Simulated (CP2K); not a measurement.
# Core excitations of maleimide, part 2 of 2

Aim: the absorption lines of gas-phase maleimide (O K edge), atom by atom, and how they depend on functional, basis and the core-level correction.

CP2K 2026.2; core excitations of maleimide by linear-response TDDFT with core-valence separation.

So far. Step 4 (GW2X correction, O K edge): Against PBEh(45%) in aug-cc-pVDZ, the leading line moves by +4.65 eV, to 531.02 eV. Step 5 (Another functional, O K edge): Against PBEh(45%) in aug-cc-pVDZ, the leading line moves by -18.87 eV, to 507.50 eV; the strength of O1's goes from 0.0363 to 0.0133, so the two may not be the same state. The next line of O1 over the strength cut lies 3.52 eV higher, against 5.32.

**6. Another basis, O K edge**

Level of this step: core excitations by linear-response TDDFT with core-valence separation, all-electron GAPW, PBEh(45%) (CP2K).

Changed: basis from aug-cc-pVDZ to pc-2.

Input file run.inp:

```
&GLOBAL
  PROJECT mol
  RUN_TYPE ENERGY
  PRINT_LEVEL LOW
  PREFERRED_DIAG_LIBRARY SCALAPACK
&END GLOBAL
&FORCE_EVAL
  &DFT
    BASIS_SET_FILE_NAME EMSL_BASIS_SETS
    POTENTIAL_FILE_NAME POTENTIAL
    AUTO_BASIS RI_XAS MEDIUM
    CHARGE 0
    &MGRID
      CUTOFF 300
      REL_CUTOFF 50
      NGRIDS 5
    &END MGRID
    &QS
      METHOD GAPW
    &END QS
    &POISSON
      PERIODIC NONE
      PSOLVER WAVELET
    &END POISSON
    &SCF
      SCF_GUESS ATOMIC
      EPS_SCF 1.0E-07
      MAX_SCF 60
    &END SCF
    &XC
      &XC_FUNCTIONAL
        &HYB_GGA_XC_PBEH
          _BETA 0.45
        &END HYB_GGA_XC_PBEH
      &END XC_FUNCTIONAL
      &HF
        FRACTION 0.45
        &MEMORY
          MAX_MEMORY 3600
        &END MEMORY
      &END HF
    &END XC
    &XAS_TDP
      &DONOR_STATES
        DEFINE_EXCITED BY_INDEX
        ATOM_LIST 1
        STATE_TYPES 1s
        N_SEARCH 7
        LOCALIZE
      &END DONOR_STATES
      TAMM_DANCOFF T
      N_EXCITED 30
      GRID O 150 200
      &KERNEL
        RI_REGION 3
        &XC_FUNCTIONAL
          &HYB_GGA_XC_PBEH
            _BETA 0.45
          &END HYB_GGA_XC_PBEH
        &END XC_FUNCTIONAL
        &EXACT_EXCHANGE
          FRACTION 0.45
        &END EXACT_EXCHANGE
      &END KERNEL
    &END XAS_TDP
    &LOCALIZE
    &END LOCALIZE
  &END DFT
  &SUBSYS
    &CELL
      ABC 13 13 13
      PERIODIC NONE
    &END CELL
    &TOPOLOGY
      &CENTER_COORDINATES
      &END CENTER_COORDINATES
    &END TOPOLOGY
    &COORD
      O     2.415673   -0.358120    0.129954
      C     1.207104   -0.187351    0.064408
      N     0.544221    1.045887    0.129388
      C    -0.844243    0.883995    0.020930
      O    -1.675532    1.779056    0.041169
      C    -1.065313   -0.594511   -0.122584
      C     0.123458   -1.216673   -0.098123
      H     1.010499    1.940794    0.237422
      H    -2.061286   -1.015979   -0.225978
      H     0.345419   -2.277097   -0.176586
    &END COORD
    &KIND O
      BASIS_SET pc-2
      POTENTIAL ALL
    &END KIND
    &KIND C
      BASIS_SET pc-2
      POTENTIAL ALL
    &END KIND
    &KIND N
      BASIS_SET pc-2
      POTENTIAL ALL
    &END KIND
    &KIND H
      BASIS_SET pc-2
      POTENTIAL ALL
    &END KIND
  &END SUBSYS
&END FORCE_EVAL
```

Started as:

```
> OMP_NUM_THREADS=2 cp2k.psmp -i run.inp -o run.out
```

Numbers of over 12 decimals in the logs are rounded to 6 here.

What it wrote:

```text
 [... SCF ...]
 Total energy:                                              -359.183262
 [...]
  # Start of calculations for donor state of type 1s for atom   1 of kind O
    The following localized MO(s) have been associated with the donor state(s)
    based on the overlap with the components of a minimal STO basis:
                                             Spin   MO index     overlap(sum)
                                                1          2          0.99909
    The next best overlap for spin 1 is 0.00000 for MO with index    1
    Mulliken population analysis retricted to the associated MO(s) yields:
                                                  Spin  MO index     charge
                                                     1         2      1.000
    Calculations done:
    First singlet XAS excitation energy (eV):                525.757725
  !===========================================================================!
  !     End of TDDFPT driven X-rays absorption spectroscopy calculations      !
  !===========================================================================!
 ENERGY| Total FORCE_EVAL ( QS ) energy [hartree]           -359.183262
```

The job ended after 88 s (2 threads of Arm Neoverse V2, shared host; peak memory 3 GiB).

Against PBEh(45%) in aug-cc-pVDZ, the leading line moves by -0.61 eV, to 525.76 eV; the strength of O1's goes from 0.0363 to 0.0381.

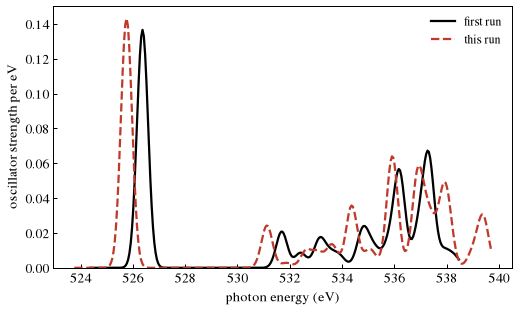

This run beside the first.

**7. Full TDDFT, O K edge**

Changed: the Tamm–Dancoff approximation dropped. The orbitals of the earlier run with this functional and basis are copied in, so most of the SCF is skipped.

Input file run.inp:

```
&GLOBAL
  PROJECT mol
  RUN_TYPE ENERGY
  PRINT_LEVEL LOW
  PREFERRED_DIAG_LIBRARY SCALAPACK
&END GLOBAL
&FORCE_EVAL
  &DFT
    BASIS_SET_FILE_NAME EMSL_BASIS_SETS
    POTENTIAL_FILE_NAME POTENTIAL
    AUTO_BASIS RI_XAS MEDIUM
    CHARGE 0
    &MGRID
      CUTOFF 300
      REL_CUTOFF 50
      NGRIDS 5
    &END MGRID
    &QS
      METHOD GAPW
    &END QS
    &POISSON
      PERIODIC NONE
      PSOLVER WAVELET
    &END POISSON
    &SCF
      SCF_GUESS RESTART
      EPS_SCF 1.0E-07
      MAX_SCF 60
    &END SCF
    &XC
      &XC_FUNCTIONAL
        &HYB_GGA_XC_PBEH
          _BETA 0.45
        &END HYB_GGA_XC_PBEH
      &END XC_FUNCTIONAL
      &HF
        FRACTION 0.45
        &MEMORY
          MAX_MEMORY 3600
        &END MEMORY
      &END HF
    &END XC
    &XAS_TDP
      &DONOR_STATES
        DEFINE_EXCITED BY_INDEX
        ATOM_LIST 1
        STATE_TYPES 1s
        N_SEARCH 7
        LOCALIZE
      &END DONOR_STATES
      TAMM_DANCOFF F
      N_EXCITED 30
      GRID O 150 200
      &KERNEL
        RI_REGION 3
        &XC_FUNCTIONAL
          &HYB_GGA_XC_PBEH
            _BETA 0.45
          &END HYB_GGA_XC_PBEH
        &END XC_FUNCTIONAL
        &EXACT_EXCHANGE
          FRACTION 0.45
        &END EXACT_EXCHANGE
      &END KERNEL
    &END XAS_TDP
    &LOCALIZE
    &END LOCALIZE
  &END DFT
  &SUBSYS
    &CELL
      ABC 13 13 13
      PERIODIC NONE
    &END CELL
    &TOPOLOGY
      &CENTER_COORDINATES
      &END CENTER_COORDINATES
    &END TOPOLOGY
    &COORD
      O     2.415673   -0.358120    0.129954
      C     1.207104   -0.187351    0.064408
      N     0.544221    1.045887    0.129388
      C    -0.844243    0.883995    0.020930
      O    -1.675532    1.779056    0.041169
      C    -1.065313   -0.594511   -0.122584
      C     0.123458   -1.216673   -0.098123
      H     1.010499    1.940794    0.237422
      H    -2.061286   -1.015979   -0.225978
      H     0.345419   -2.277097   -0.176586
    &END COORD
    &KIND O
      BASIS_SET aug-cc-pVDZ
      POTENTIAL ALL
    &END KIND
    &KIND C
      BASIS_SET aug-cc-pVDZ
      POTENTIAL ALL
    &END KIND
    &KIND N
      BASIS_SET aug-cc-pVDZ
      POTENTIAL ALL
    &END KIND
    &KIND H
      BASIS_SET aug-cc-pVDZ
      POTENTIAL ALL
    &END KIND
  &END SUBSYS
&END FORCE_EVAL
```

What it wrote:

```text
 [... SCF ...]
 Total energy:                                              -359.098944
 [...]
  # Start of calculations for donor state of type 1s for atom   1 of kind O
    The following localized MO(s) have been associated with the donor state(s)
    based on the overlap with the components of a minimal STO basis:
                                             Spin   MO index     overlap(sum)
                                                1          2          0.99580
    The next best overlap for spin 1 is 0.00000 for MO with index    1
    Mulliken population analysis retricted to the associated MO(s) yields:
                                                  Spin  MO index     charge
                                                     1         2      0.996
    Calculations done:
    First singlet XAS excitation energy (eV):                526.370330
  !===========================================================================!
  !     End of TDDFPT driven X-rays absorption spectroscopy calculations      !
  !===========================================================================!
 ENERGY| Total FORCE_EVAL ( QS ) energy [hartree]           -359.098944
```

Run time: 19 s. Hardware: 2 threads; peak memory 1.9 GiB; 33 s of CPU time.

Against PBEh(45%) in aug-cc-pVDZ, the leading lines stay where they were.

**8. A changed run, O K edge**

In this try the input is made faulty on purpose, to show what that does.

Input file run.inp:

```
&GLOBAL
  PROJECT mol
  RUN_TYPE ENERGY
  PRINT_LEVEL LOW
  PREFERRED_DIAG_LIBRARY SCALAPACK
&END GLOBAL
&FORCE_EVAL
  &DFT
    BASIS_SET_FILE_NAME EMSL_BASIS_SETS
    POTENTIAL_FILE_NAME POTENTIAL
    AUTO_BASIS RI_XAS MEDIUM
    CHARGE 0
    &MGRID
      CUTOFF 300
      REL_CUTOFF 50
      NGRIDS 5
    &END MGRID
    &QS
      METHOD GAPW
    &END QS
    &POISSON
      PERIODIC NONE
      PSOLVER WAVELET
    &END POISSON
    &SCF
      SCF_GUESS ATOMIC
      EPS_SCF 1.0E-07
      MAX_SCF 3
    &END SCF
    &XC
      &XC_FUNCTIONAL
        &HYB_GGA_XC_PBEH
          _BETA 0.45
        &END HYB_GGA_XC_PBEH
      &END XC_FUNCTIONAL
      &HF
        FRACTION 0.45
        &MEMORY
          MAX_MEMORY 3600
        &END MEMORY
      &END HF
    &END XC
    &XAS_TDP
      &DONOR_STATES
        DEFINE_EXCITED BY_INDEX
        ATOM_LIST 1
        STATE_TYPES 1s
        N_SEARCH 7
        LOCALIZE
      &END DONOR_STATES
      TAMM_DANCOFF T
      N_EXCITED 30
      GRID O 150 200
      &KERNEL
        RI_REGION 3
        &XC_FUNCTIONAL
          &HYB_GGA_XC_PBEH
            _BETA 0.45
          &END HYB_GGA_XC_PBEH
        &END XC_FUNCTIONAL
        &EXACT_EXCHANGE
          FRACTION 0.45
        &END EXACT_EXCHANGE
      &END KERNEL
    &END XAS_TDP
    &LOCALIZE
    &END LOCALIZE
  &END DFT
  &SUBSYS
    &CELL
      ABC 13 13 13
      PERIODIC NONE
    &END CELL
    &TOPOLOGY
      &CENTER_COORDINATES
      &END CENTER_COORDINATES
    &END TOPOLOGY
    &COORD
      O     2.415673   -0.358120    0.129954
      C     1.207104   -0.187351    0.064408
      N     0.544221    1.045887    0.129388
      C    -0.844243    0.883995    0.020930
      O    -1.675532    1.779056    0.041169
      C    -1.065313   -0.594511   -0.122584
      C     0.123458   -1.216673   -0.098123
      H     1.010499    1.940794    0.237422
      H    -2.061286   -1.015979   -0.225978
      H     0.345419   -2.277097   -0.176586
    &END COORD
    &KIND O
      BASIS_SET aug-cc-pVDZ
      POTENTIAL ALL
    &END KIND
    &KIND C
      BASIS_SET aug-cc-pVDZ
      POTENTIAL ALL
    &END KIND
    &KIND N
      BASIS_SET aug-cc-pVDZ
      POTENTIAL ALL
    &END KIND
    &KIND H
      BASIS_SET aug-cc-pVDZ
      POTENTIAL ALL
    &END KIND
  &END SUBSYS
&END FORCE_EVAL
```

What it wrote:

```text
[banner, memory and clock lines left out]
 [... set-up lines ...]
 [... banner ...]
 TOTAL NUMBERS AND MAXIMUM NUMBERS
  Total number of            - Atomic kinds:                                   4
                             - Atoms:                                         10
                             - Shell sets:                                    71
                             - Shells:                                        78
                             - Primitive Cartesian functions:                140
                             - Cartesian basis functions:                    202
                             - Spherical basis functions:                    188
  Maximum angular momentum of the orbital basis functions:                     2
 SCF PARAMETERS         Density guess:                                    ATOMIC
                        max_scf:                                               3
                        max_scf_history:                                       0
                        max_diis:                                              4
                        eps_scf:                                        1.00E-07
                        eps_scf_history:                                0.00E+00
                        eps_diis:                                       1.00E-01
                        eps_eigval:                                     1.00E-05
                        level_shift [a.u.]:                             0.000000
                        Mixing method:                           DIRECT_P_MIXING
                        No outer SCF
 Extrapolation method: initial_guess
 Number of electrons:                                                         50
 Number of occupied orbitals:                                                 25
 Number of molecular orbitals:                                                25
 Number of orbital functions:                                                188
 Number of independent orbital functions:                                    188
 SCF WAVEFUNCTION OPTIMIZATION
  Step     Update method      Time    Convergence         Total energy    Change
     1 P_Mix/Diag. 0.40E+00   13.4     1.16475891      -361.0775933331 -3.61E+02
     2 P_Mix/Diag. 0.40E+00    2.6     0.65748579      -360.0527384363  1.02E+00
     3 P_Mix/Diag. 0.40E+00    2.7     0.36693936      -359.5836042146  4.69E-01
  Leaving inner SCF loop after reaching     3 steps.
  Electronic density on regular grids:        -37.0724477828       12.9275522172
  Core density on regular grids:               50.0000000000       -0.0000000000
  Hard and soft densities (Lebedev):         -265.6469628995     -252.7194103016
  Total Rho_soft + Rho1_hard - Rho1_soft      -50.0000003807
  Total charge density (r-space):              -0.0000003807
  Total Rho_soft + Rho0_soft (g-space):        -0.0000004617
  Overlap energy of the core charge distribution:               9.17298e-06
  Self energy of the core charge distribution:               -314.302226
  Core Hamiltonian energy:                                    -49.361223
  Hartree energy:                                             108.360721
  Exchange-correlation energy:                                -10.642231
  Hartree-Fock Exchange energy:                               -20.042392
  GAPW| Exc from hard and soft atomic rho1:                   -15.580433
  GAPW| local Eh = 1 center integrals:                        -58.015829
  Total energy:                                              -359.583604
 *******************************************************************************
 *   ___                                                                       *
 *  /   \                                                                      *
 * [ABORT]                                                                     *
 *  \___/     SCF run NOT converged. To continue the calculation regardless,   *
 *    |             please set the keyword IGNORE_CONVERGENCE_FAILURE.         *
 *  O/|                                                                        *
 * /| |                                                                        *
 * / \                                                            qs_scf.F:702 *
 *******************************************************************************
```

Run time: 21 s. Hardware: 2 threads; peak memory 1.7 GiB.

No converged result was reached; the numbers in the log don't describe the system.

The fault put into the input: the SCF is cut at three steps.

**9. The O K edge level by level**

| level | exact exchange (%) | O1 (eV) |
| --- | --- | --- |
| PBE | 0 | 507.50 |
| PBEh(45%) | 45 | 526.37 |
| PBEh(45%) + GW2X | 45 | 531.02 |

Leading lines.

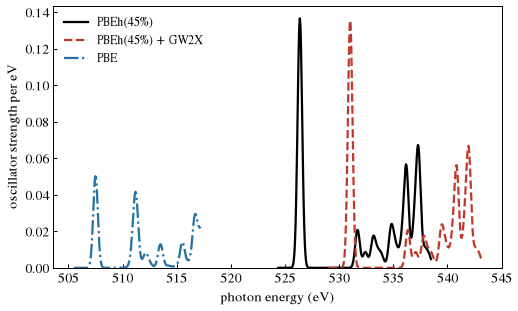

The spectrum at each level.

**10. Results**

| Property | Result |
| --- | --- |
| O 1s ionisation energy, PBEh(45%) + GW2X | O1 538.13 eV |
| O K edge, leading lines, PBEh(45%) + GW2X | O1 531.02 eV |

At the O K edge the leading line of O1 moves from 507.5 eV (PBE) to 526.4 eV (PBEh(45%)); with GW2X it lies at 531.0 eV (PBEh(45%)). Lines are vertical, at one geometry, with no vibrational structure. GW2X ionisation energies and lines can be off by 1 to 2 eV either way, and a good line position may hide errors that cancel. These values hold no scalar relativity, about 0.4 eV for O 1s. Rydberg lines, and the discretised continuum above threshold, depend on the basis and the box.

[Banner, clock and machine lines of the logs are left out without a mark of their own.]

[Logs are printed without paths, hosts, clocks, repeated set-up lines and the standing remarks that a program may print on its own settings, such as how far it seeks lower states.]

[Hosts, paths, dates, database ids (printed as entryN), source tags and the programs' standing remarks are cut or masked in the printed files.]
